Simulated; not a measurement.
**V2NO2 MXene monolayer in a perpendicular field**

What dipole does a perpendicular field induce in the V2NO2 MXene monolayer? A positive field points along +c.

Calculated with an electronic-structure code; plane-wave DFT, PBE-D3(BJ), built-in PAW.

**1. Set-up**

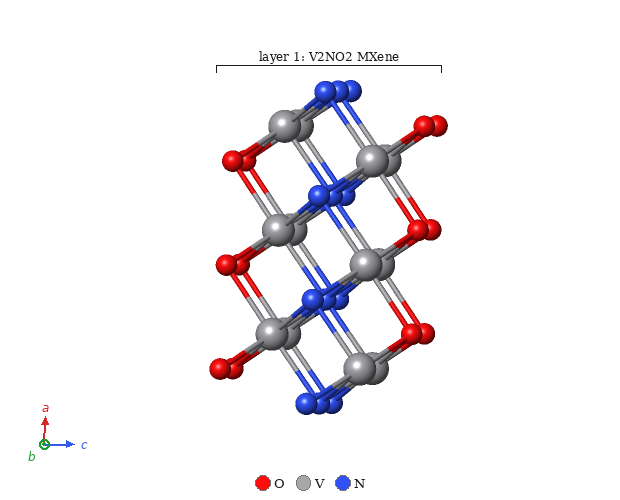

The starting structure, seen from the side, with the c axis across the page (oxygen red, vanadium grey, nitrogen blue). 3×2×1 cells are drawn. Some periodic images of atoms are drawn too.

The cell holds 5 atoms: 2 O, 2 V and 1 N. Its edges and angles: a = 2.941 Å, b = 2.941 Å, c = 40.172 Å, α = 90.0°, β = 90.0°, γ = 120.0°. Vacuum lies along c.

**2. Relaxation**

The starting cell is a guess, so the in-plane lattice and the atoms are relaxed first, with the slab cut off from its images along the normal.

File input.yaml:

```yaml
crystal:
  lattice:
    - [2.940652, 0.0, 0.0]
    - [-1.470326, 2.5466793357, 0.0]
    - [0.0, 0.0, 40.1717308667]
  atoms:
    - { symbol: O, position: [0.3333333333, 0.6666666667, 0.4430976614] }
    - { symbol: V, position: [0.6666666667, 0.3333333333, 0.4711164317], spin: 2.0 }
    - { symbol: "N", position: [0.0, 0.0, 0.5] }
    - { symbol: V, position: [0.3333333333, 0.6666666667, 0.5288835683], spin: 2.0 }
    - { symbol: O, position: [0.6666666667, 0.3333333333, 0.5569023386] }
  periodic: [true, true, false]
magnetization:
  spin_polarized: true
kpoints:
  mp_grid: { grid: [12, 12, 1] }
hamiltonian:
  xc: pbe
  dispersion: d3bj
scf:
  occupations: { method: fermi_dirac, width: 0.05 }
  convergence: { dr2_threshold: 1.0e-09 }
relax:
  f_tol: 0.004
  max_steps: 90
  cell: {}
output:
  write_potential: true
  write_density: true
  volumetric_format: npy
```

Launch:

```
$ dft run input.yaml --threads 2 --pin off --max-ram 3072MiB --backend cpu --events-out ev --progress --plain --runs-dir out
```

Numbers of over 12 decimals in the logs are rounded to 6 here.

Log:

```text
Warning: relax.cell: scf.convergence.dr2_threshold = 1e-9 eV is looser than the 2.35476581115e-10 eV advised for a relaxation that steers and ends on the stress (1e-10 eV for each atom of the cell: 5, times the square of relax.cell.stress_2d_tol = 0.05 N/m over 14.6 Å (the atoms' height at the walk's start and 5 Å past either face), 3.431e-2 GPa, over a crystal's default 0.05). What an SCF threshold leaves in a stress goes as its square root, and in the free energy as the threshold itself, and one threshold admits the most on a small cell: [figures from the program's tests cut] Set scf.convergence.dr2_threshold to 2.35476581115e-10 eV or tighter. [rest of the remark cut]
Engine: dft, x86_64-unknown-linux-gnu
Pseudopotentials: kind: paw
Pseudopotential: O, paw, valence charge 6, recommended cutoff 420 eV (normal), O.paw
Pseudopotential: V, paw, valence charge 13, recommended cutoff 420 eV (normal), V.paw
Pseudopotential: N, paw, valence charge 5, recommended cutoff 420 eV (normal), N.paw
Functional definition: PBE
  parameter kappa = 0.804
  parameter beta = 0.066725
  exchange = pbe_x(kappa = kappa, mu = beta*pi^2/3)
  correlation = pbe_c(beta = beta)
Crystal: 5 atoms, lattice volume = 300.842 Å³
Basis set: ecut = 420 eV, 5787 PW (Γ), exchange–correlation on 40×40×540 points (8 copies of the dense FFT grid, shifted against one another)
Bands: 29, of which v1, the nominal top of the filled ones, is band 22 counted from 1 (21 counted from 0)
Symmetry: 12 space group operations
Space group: P-3m1 (ITA 164), of the structure as read, at distance tolerance 6.7e-5 Å
Magnetic group: BNS 164.85 (UNI 1315), of the structure as read, at distance tolerance 6.7e-5 Å
k-points: 19 of 144
Non-local potential: O, projectors of the file, l = 0: 2, l = 1: 2, l = 2: 1
Non-local potential: V, projectors of the file, l = 0: 3, l = 1: 2, l = 2: 3, l = 3: 1
Non-local potential: N, projectors of the file, l = 0: 2, l = 1: 2, l = 2: 1
PAW form: soft (Blöchl's): semilocal exchange-correlation on the pseudo side does not see the compensation charge
PAW one-centre angular grid: O, 110 points (default); XC on 64 Gauss nodes
PAW one-centre angular grid: V, 590 points (default); XC on 64 Gauss nodes
PAW one-centre angular grid: N, 110 points (default); XC on 64 Gauss nodes
Initial density: superposition of atomic densities (neutral atoms: chi_scale 0, normalization atom)
Starting moments: Σ|m| = 4 μB on 2 of 5 sites
Initial wavefunctions: pseudopotential atomic-orbital guess
Functional: x = pbe(κ = 0.804, μ = 0.219515), c = pbe(β = 0.066725)
SCF iter   1: F=—  HF=-7353.534599 eV  |F-HF|=—  |Δ(HF+E_count)|=         —  Δρ=5.47e-2 (↑5.47e-2 ↓3.65e-2)  dr2=2.43e1  dr2_m=1.09e0  M=2.172 μB ∫|m|=2.457 μB  β_m=0.30  ethr=3.10e-3  ⟨swp⟩=17.3  Hψ=8697  notcnv=0
Mixer restart at iter 1: flushing history
preconditioner: auto → LDOS  [metal: Δε(μ)=0.017 eV  Ē_g=10.851 eV  σ=0.050 eV  W_gap=0.09  n_scr=24 (ndim 8)  ℏωp=11.1 eV  f_vac=0.804  D(μ)=4.30/eV (n_scr^D=20)]
spin=Collinear: LDOS preconditioning applied to the charge; magnetization (m = ρ↑ − ρ↓) channel mixes plain (no charge-response kernel on spin).
SCF iter   2: F=—  HF=-7349.923677 eV  |F-HF|=—  |Δ(HF+E_count)|=    3.61e0  Δρ=3.51e-2 (↑3.51e-2 ↓2.20e-2)  dr2=9.90e0  dr2_m=4.94e-1  M=2.119 μB ∫|m|=2.438 μB  β_m=0.54  ethr=3.10e-3  ⟨swp⟩=3.1  Hψ=2400  notcnv=0  defer=34
SCF iter   3: F=—  HF=-7347.752134 eV  |F-HF|=—  |Δ(HF+E_count)|=    2.17e0  Δρ=6.19e-3 (↑4.53e-3 ↓6.19e-3)  dr2=5.01e-2  dr2_m=4.08e-2  M=1.819 μB ∫|m|=2.188 μB  β_m=0.59  ethr=3.10e-3  ⟨swp⟩=4.5  Hψ=3328  notcnv=0  defer=33
SCF iter   4: F=—  HF=-7348.359037 eV  |F-HF|=—  |Δ(HF+E_count)|=         —  Δρ=2.14e-2 (↑2.14e-2 ↓1.85e-2)  dr2=4.18e-2  dr2_m=1.09e0  M=0.381 μB ∫|m|=0.602 μB  β_m=1.00  ethr=1.16e-4  ⟨swp⟩=3.6  Hψ=3208  notcnv=0  defer=28  κ⁻¹=2.6e-3(r=2)
SCF iter   5: F=—  HF=-7348.067277 eV  |F-HF|=—  |Δ(HF+E_count)|=   2.92e-1  Δρ=3.05e-3 (↑3.04e-3 ↓3.05e-3)  dr2=2.07e-2  dr2_m=1.81e-2  M=0.261 μB ∫|m|=0.346 μB  β_m=0.59  ethr=1.16e-4  ⟨swp⟩=3.4  Hψ=2687  notcnv=0  defer=28
SCF iter   6: F=—  HF=-7348.063644 eV  |F-HF|=—  |Δ(HF+E_count)|=   3.63e-3  Δρ=2.49e-3 (↑1.63e-3 ↓2.49e-3)  dr2=3.64e-3  dr2_m=1.15e-2  M=0.196 μB ∫|m|=0.255 μB  β_m=0.80  ethr=4.82e-5  ⟨swp⟩=4.5  Hψ=3025  notcnv=0  defer=1
SCF iter   7: F=—  HF=-7348.064389 eV  |F-HF|=—  |Δ(HF+E_count)|=   7.45e-4  Δρ=1.47e-3 (↑1.47e-3 ↓1.26e-3)  dr2=5.06e-4  dr2_m=5.07e-3  M=0.113 μB ∫|m|=0.141 μB  β_m=0.59  ethr=8.46e-6  ⟨swp⟩=2.9  Hψ=2351  notcnv=0  defer=1
SCF iter   8: F=—  HF=-7348.064846 eV  |F-HF|=—  |Δ(HF+E_count)|=   4.57e-4  Δρ=5.30e-4 (↑2.16e-4 ↓5.30e-4)  dr2=7.76e-4  dr2_m=2.04e-4  M=0.031 μB ∫|m|=0.035 μB  β_m=0.69  ethr=1.18e-6  ⟨swp⟩=3.9  Hψ=2869  notcnv=0  defer=1
SCF iter   9: F=—  HF=-7348.064600 eV  |F-HF|=—  |Δ(HF+E_count)|=   2.46e-4  Δρ=2.14e-4 (↑1.10e-4 ↓2.14e-4)  dr2=7.83e-5  dr2_m=6.35e-5  M=-0.008 μB ∫|m|=0.016 μB  β_m=0.81  ethr=1.18e-6  ⟨swp⟩=2.8  Hψ=2222  notcnv=0  defer=1
SCF iter  10: F=—  HF=-7348.064581 eV  |F-HF|=—  |Δ(HF+E_count)|=   1.87e-5  Δρ=3.65e-5 (↑3.65e-5 ↓3.31e-5)  dr2=8.71e-7  dr2_m=2.88e-6  M=0.003 μB ∫|m|=0.003 μB  β_m=0.83  ethr=1.82e-7  ⟨swp⟩=4.0  Hψ=2654  notcnv=0  defer=1
SCF iter  11: F=—  HF=-7348.064584 eV  |F-HF|=—  |Δ(HF+E_count)|=   2.59e-6  Δρ=2.52e-5 (↑2.18e-5 ↓2.52e-5)  dr2=3.24e-7  dr2_m=1.45e-6  M=0.002 μB ∫|m|=0.002 μB  β_m=0.91  ethr=2.03e-9  ⟨swp⟩=3.6  Hψ=2612  notcnv=0  defer=1
SCF iter  12: F=—  HF=-7348.064584 eV  |F-HF|=—  |Δ(HF+E_count)|=   1.87e-7  Δρ=3.80e-6 (↑3.80e-6 ↓2.50e-6)  dr2=4.61e-8  dr2_m=1.55e-8  M=-0.000 μB ∫|m|=0.000 μB  β_m=0.89  ethr=7.54e-10  ⟨swp⟩=3.2  Hψ=2558  notcnv=0  defer=1
SCF iter  13: F=—  HF=-7348.064584 eV  |F-HF|=—  |Δ(HF+E_count)|=   1.76e-7  Δρ=1.23e-6 (↑1.23e-6 ↓8.98e-7)  dr2=3.46e-9  dr2_m=2.22e-9  M=-0.000 μB ∫|m|=0.000 μB  β_m=0.87  ethr=1.07e-10  ⟨swp⟩=3.2  Hψ=2422  notcnv=0  defer=1
SCF iter  14: F=—  HF=-7348.064584 eV  |F-HF|=—  |Δ(HF+E_count)|=   5.31e-9  Δρ=4.49e-7 (↑4.49e-7 ↓1.93e-7)  dr2=2.54e-10  dr2_m=2.16e-10  M=0.000 μB ∫|m|=0.000 μB  β_m=0.94  ethr=8.06e-12  ⟨swp⟩=3.6  Hψ=2527  notcnv=0  defer=1
SCF iter  15: F=-7348.064584 eV  HF=-7348.064584 eV  |F-HF|=5.64e-11  |Δ(HF+E_count)|=  7.17e-10  Δρ=1.33e-7 (↑1.33e-7 ↓1.00e-7)  dr2=8.55e-11  dr2_m=1.47e-11  M=0.000 μB ∫|m|=0.000 μB  ethr=1.00e-12  ⟨swp⟩=8.2  Hψ=8123  notcnv=0
[...]
relax step   4: F+E_penalty+E_count = -7348.46795079 eV  Δ(F+E_penalty+E_count) = -8.713e-4 eV  max|allowed force component| = 8.735e-3 eV/Å  Δτ_max = 0.0078 Å  P = -0.503 N/m  Ω = 290.788 Å³  energy of the carried Pulay correction = +7.644e-3 eV  fix = [c, alpha, beta]  reactions: c -0.000 N/m  (11 SCF iters, accepted)
[...]
relax step   5: F+E_penalty+E_count = -7348.46902113 eV  Δ(F+E_penalty+E_count) = -1.070e-3 eV  max|allowed force component| = 9.793e-3 eV/Å  Δτ_max = 0.0045 Å  P = -0.084 N/m  Ω = 289.941 Å³  energy of the carried Pulay correction = +8.301e-3 eV  fix = [c, alpha, beta]  reactions: c -0.000 N/m  (9 SCF iters, accepted)
[...]
relax step   6: F+E_penalty+E_count = -7348.46911822 eV  Δ(F+E_penalty+E_count) = -9.709e-5 eV  max|allowed force component| = 2.465e-3 eV/Å  Δτ_max = 0.0005 Å  P = -0.003 N/m  Ω = 289.831 Å³  energy of the carried Pulay correction = +8.386e-3 eV  fix = [c, alpha, beta]  reactions: c -0.000 N/m  (7 SCF iters, accepted)
[...]
relax step   7: F+E_penalty+E_count = -7348.46250708 eV  Δ(F+E_penalty+E_count) = +6.611e-3 eV  max|allowed force component| = 3.007e-3 eV/Å  Δτ_max = 0.0000 Å  P = -0.193 N/m  Ω = 289.831 Å³  fix = [c, alpha, beta]  reactions: c -0.000 N/m  stress off target by 1.93e-1 N/m on what of the cell is left free  SCF on the basis re-selected at this cell (its energy is not comparable with the rows above)  (6 SCF iters)
[...]
relax step   8: F+E_penalty+E_count = -7348.46280476 eV  Δ(F+E_penalty+E_count) = -2.977e-4 eV  max|allowed force component| = 9.703e-5 eV/Å  Δτ_max = 0.0013 Å  P = -0.007 N/m  Ω = 289.510 Å³  energy of the carried Pulay correction = +2.474e-4 eV  fix = [c, alpha, beta]  reactions: c -0.000 N/m  (8 SCF iters, accepted)
iter 1 solved again at ethr=4.83e-8 eV; its pass at ethr=3.10e-3 eV (dr2=2.08e-5 eV) is discarded
SCF iter   1: F=—  HF=-7348.462545 eV  |F-HF|=—  |Δ(HF+E_count)|=         —  Δρ=1.94e-6 (↑1.94e-6 ↓1.92e-6)  dr2=9.56e-9  dr2_m=1.59e-11  M=0.328 μB ∫|m|=0.342 μB  β_m=0.65  ethr=4.83e-8  ⟨swp⟩=7.5  Hψ=14498  notcnv=0
preconditioner: auto → LDOS  [metal: Δε(μ)=0.008 eV  Ē_g=9.204 eV  σ=0.050 eV  W_gap=0.04  n_scr=22 (ndim 8)  ℏωp=11.3 eV  f_vac=0.820  D(μ)=4.30/eV (n_scr^D=20)]
spin=Collinear: LDOS preconditioning applied to the charge; magnetization (m = ρ↑ − ρ↓) channel mixes plain (no charge-response kernel on spin).
SCF iter   2: F=—  HF=-7348.462576 eV  |F-HF|=—  |Δ(HF+E_count)|=   3.01e-5  Δρ=9.25e-7 (↑9.25e-7 ↓7.60e-7)  dr2=3.10e-9  dr2_m=6.91e-11  M=0.328 μB ∫|m|=0.342 μB  β_m=0.53  ethr=2.22e-11  ⟨swp⟩=5.6  Hψ=4055  notcnv=0
SCF iter   3: F=—  HF=-7348.462576 eV  |F-HF|=—  |Δ(HF+E_count)|=   7.72e-9  Δρ=3.76e-7 (↑3.76e-7 ↓3.35e-7)  dr2=3.82e-10  dr2_m=9.73e-12  M=0.328 μB ∫|m|=0.342 μB  β_m=0.64  ethr=7.21e-12  ⟨swp⟩=3.3  Hψ=2223  notcnv=0
SCF iter   4: F=-7348.462576 eV  HF=-7348.462576 eV  |F-HF|=2.84e-9  |Δ(HF+E_count)|=   1.58e-8  Δρ=8.50e-8 (↑8.50e-8 ↓7.87e-8)  dr2=4.70e-11  dr2_m=5.77e-13  M=0.328 μB ∫|m|=0.342 μB  ethr=1.00e-12  ⟨swp⟩=13.3  Hψ=9162  notcnv=0
the starting moments were not kept: the SCF closed with an absolute magnetisation of 3.4e-1 μB, where they sum to 4 μB in size (2 sites). That is at most 0.1 of that sum.
SCF 9 converged in 4 iterations: F = -7348.462576 eV  dr2 = 4.70e-11
relax step   9: F+E_penalty+E_count = -7348.46257560 eV  Δ(F+E_penalty+E_count) = +2.292e-4 eV  max|allowed force component| = 8.409e-5 eV/Å  Δτ_max = 0.0000 Å  P = -0.011 N/m  Ω = 289.510 Å³  fix = [c, alpha, beta]  reactions: c -0.000 N/m  stress off target by 1.08e-2 N/m on what of the cell is left free  SCF on the basis re-selected at this cell (its energy is not comparable with the rows above)  (4 SCF iters)
basis re-selected at this cell: Δ(F+E_penalty+E_count) = +2.292e-4 eV, ΔP = -0.004 N/m vs the last step (what re-selecting the basis moved, of the pressure what is left beyond the Pulay correction that the steps carried, after the strain that the cell walked since its last selection, with what the two solves' SCF thresholds leave and, on support functions, any second-order correction that the steps lacked; it is no m [...]
WARN: The output density's exchange-correlation potential varies sharply where the density is thin. Do not read a vacuum level from v_tot or v_xc, or from such a field of the output density. On a cell that repeats whose density bears no net charge and no dipole along the vacuum's axis use v_es (v_loc + v_h of the components); under efield.dipole_correction with no amplitude use v_es + v_field, which holds any externa [...]
SCF converged after 4 iterations
Magnetization: 0.3283 μB (21.6641 up, 21.3359 down)
Absolute magnetization: 0.3428 μB (∫|ρ↑−ρ↓|, with the PAW one-centre terms)
Spin contamination: 0.0013 ħ² per cell (⟨S²⟩ above its minimum at these occupations)
Per-site moments (μB) at R_I (Å): [(0.000214442, 0.801144), (0.126004, 0.801144), (0.0023403, 0.837447), (0.126004, 0.801144), (0.000214442, 0.801144)]
Free energy (F): -7348.462576 eV
Harris-Foulkes:  -7348.462576 eV  (|F-HF|=2.84e-9)
Internal energy: -7348.427767 eV  (E = F + TS)
E sigma→0 (E₀):  -7348.445171 eV
Entropy (-TS):   -0.034808 eV (-6.962 meV/atom)
Fermi energy:    -6.266260 eV
--- Per-component energies (eV) ---
  E_band       = -1211.351228
  E_kinetic    = 1156.265374
  E_local      = -195209.323353  (includes V_loc(G=0)·N_el)
  E_nonlocal   = 44.272118
  E_hartree    = 96937.205706
  E_xc         = -470.075726
  E_vxc        = -597.594592  (∫ρ·V_xc dr)
  E_paw        = -2664.804660  (= ΣΔE_a)
  E_vpaw       = -479.388181  (= ΣTr[D̂ρ^β])
  E_aug_tail   = 0.005527  (compensation charges beyond the density's cutoff)
  E_ewald      = 92859.224138
  E_disp       = -1.196893  (pairwise vdW)
  E_smearing   = -0.034808  (= −TS)
  E_closure    = 0.000000  (closes the sum)
  Σ components = -7348.462576   (vs F -7348.462576, Δ=0.00e0)
--- Forces (eV/Å), atoms counted from 1 ---
  atom   1  O      0.00000000     0.00000000    -0.00008409
  atom   2  V      0.00000000     0.00000000     0.00006959
  atom   3  N     -0.00000000    -0.00000000     0.00000000
  atom   4  V     -0.00000000    -0.00000000    -0.00006959
  atom   5  O     -0.00000000    -0.00000000     0.00008409
  max |Σ_I F_I| component: 1.85e-17 eV/Å
--- 2D stress c σ (N/m, compression-positive) ---
       -0.010812       0.000000       0.000000
       -0.000000      -0.010812      -0.000000
        0.000000      -0.000000      -0.000000
  P = ½ c Tr σ = -0.0108 N/m
--- Band table (eV; the first three rows and the last of 38) ---
  k-point 0 ↑: bands = [... 18 lower, -8.7160, -8.7160, -7.4076, -7.4076, -6.4021, -6.2687, -6.2687, -4.9779, ... 3 higher]
  k-point 1 ↑: bands = [... 18 lower, -9.0821, -8.8714, -7.2161, -7.0454, -6.5269, -6.2366, -6.0058, -5.0145, ... 3 higher]
  k-point 2 ↑: bands = [... 18 lower, -9.6288, -8.8240, -7.2757, -6.6388, -6.2416, -5.9715, -5.7446, -5.0846, ... 3 higher]
  k-point 18 ↓: bands = [... 18 lower, -10.2854, -10.2854, -6.3399, -6.1296, -6.1296, -5.1182, -5.1182, -5.0114, ... 3 higher]
  the weakly bound empty levels are not read free of the cell's end (no_gap_told)
--- Relaxed structure (7 steps of the walk, 7 accepted, 2 SCFs on fresh bases) ---
  F+E_penalty+E_count = -7348.46257560 eV   max|allowed force component| = 8.409e-5 eV/Å   (the final SCF, on the basis selected at the relaxed cell)
  cell:  # Å, volume = 289.5095 Å³
    - [2.884734, 0, 0]
    - [-1.442367, 2.498253, 0]
    - [0, 0, 40.1717308667]
  atoms:
    - { symbol: O, position: [0.333333, 0.666667, 0.446232] }
    - { symbol: V, position: [0.666667, 0.333333, 0.471101] }
    - { symbol: N, position: [0, 0, 0.5] }
    - { symbol: V, position: [0.333333, 0.666667, 0.528899] }
    - { symbol: O, position: [0.666667, 0.333333, 0.553768] }
```

Elapsed: 43 s, on 2 threads of AMD EPYC 9R45, shared host; peak memory 0.77 GiB.

The steps of the relaxation:

```csv
step,energy less that of the first step (eV),largest force component (eV/Å),volume (Å³)
1,0.0000,2.0779,300.84
2,-0.3353,0.7331,297.44
3,-0.4025,0.0919,288.30
4,-0.4034,0.0087,290.79
5,-0.4044,0.0098,289.94
6,-0.4045,0.0025,289.83
7*,-0.3979,0.0030,289.83
8,-0.3982,0.0001,289.51
9*,-0.3980,0.0001,289.51
```

Relaxation steps marked * repeat the geometry before them on a plane-wave basis chosen anew for their cell, so energy and pressure can jump there.

Forces are held to the 12 operations that the run works with; a distortion that breaks them can't arise in this run.

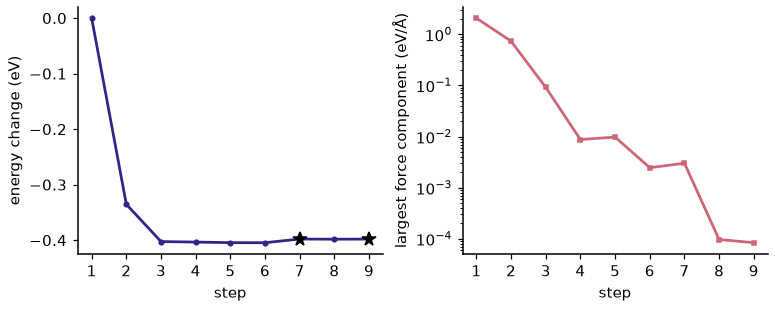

Energy and largest force along the relaxation. Stars mark steps on a basis chosen anew.

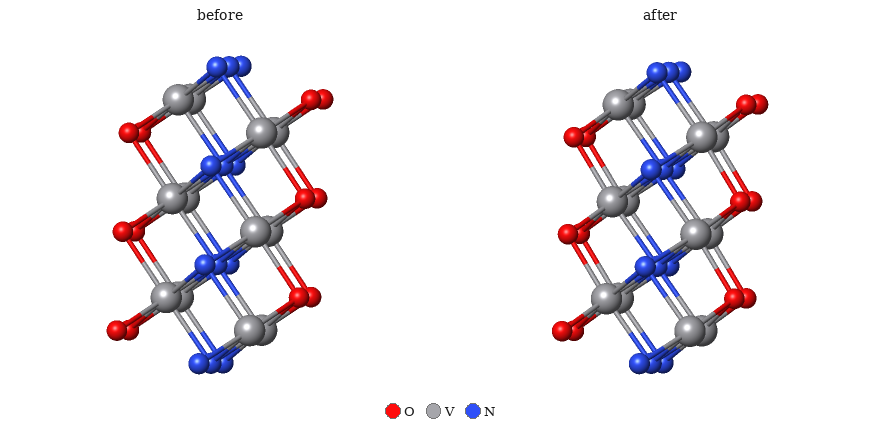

The structure before and after the relaxation, drawn at the same scale.

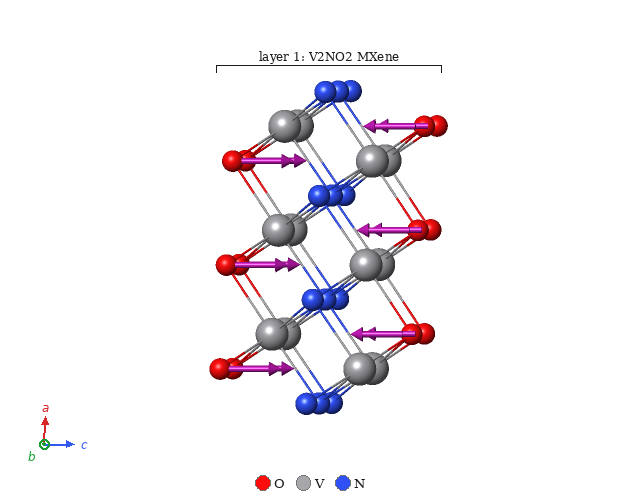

Displacements in the relaxation, exaggerated, measured against the changing cell; the longest in the cell stands for 0.13 Å. 3×2×1 cells are drawn. Some periodic images of atoms are drawn too.

```csv
cell as run,before,after,change
a (Å),2.941,2.885,-1.9 %
b (Å),2.941,2.885,-1.9 %
```

The atoms that moved most (Å, along periodic axes as changes of fractional coordinates times the final cell, across vacuum about the mean position):

```csv
atom,dx,dy,dz,length
O1,0.000,0.000,0.126,0.126
O5,0.000,0.000,-0.126,0.126
```

The relaxed structure:

```cif
data_structure
_symmetry_space_group_name_H-M 'P 1'
_symmetry_Int_Tables_number 1
_cell_length_a 2.8847
_cell_length_b 2.8847
_cell_length_c 40.1717
_cell_angle_alpha 90.000
_cell_angle_beta 90.000
_cell_angle_gamma 120.000
_cell_volume 289.51
loop_
_atom_site_label
_atom_site_type_symbol
_atom_site_fract_x
_atom_site_fract_y
_atom_site_fract_z
_atom_site_occupancy
O1 O 0.33333 0.66667 0.44623 1
V2 V 0.66667 0.33333 0.47110 1
N3 N 0.00000 0.00000 0.50000 1
V4 V 0.33333 0.66667 0.52890 1
O5 O 0.66667 0.33333 0.55377 1
```

Numbers from this step:

```yaml
energy_at_zero_smearing: -7348.4452 eV
total_moment: 0.3283 μB
site_moments: 2.14e-4, 0.1260, 0.002340, 0.1260, 2.14e-4 μB
```

Site moment by atom:

```csv
atom,site moment (μB)
O1,0.000
V2,0.126
N3,0.002
V4,0.126
O5,0.000
```

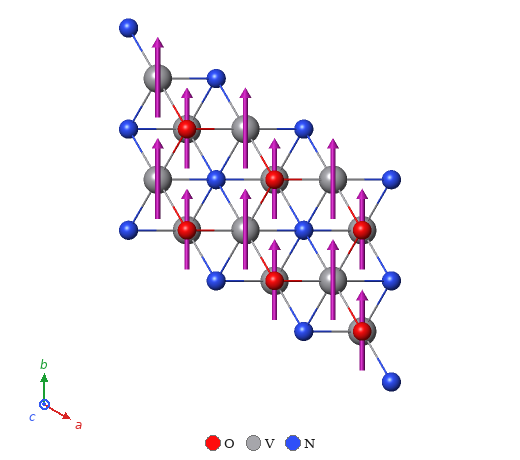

Site moment as arrows, the longest 0.126 μB. Up and down stand for the sign. Arrows give size and sign along the axis of quantisation, drawn up and down the page. 3×2×1 cells are drawn. Some periodic images of atoms are drawn too.

The lattice constant a goes from 2.941 to 2.885 Å.

[end of part 1 of 3]

[Logs are printed without paths, hosts, clocks, repeated set-up lines and the standing remarks that a program may print on its own settings, such as how far it seeks lower states.]

[Hosts, paths, dates, database ids (printed as entryN), source tags and the programs' standing remarks are cut or masked in the printed files.]

[Maps of the electrostatic potential energy from the program leave out the sawtooth potential of an applied field or a dipole correction, so their vacuum need not be flat; planar profiles and work functions include it.]
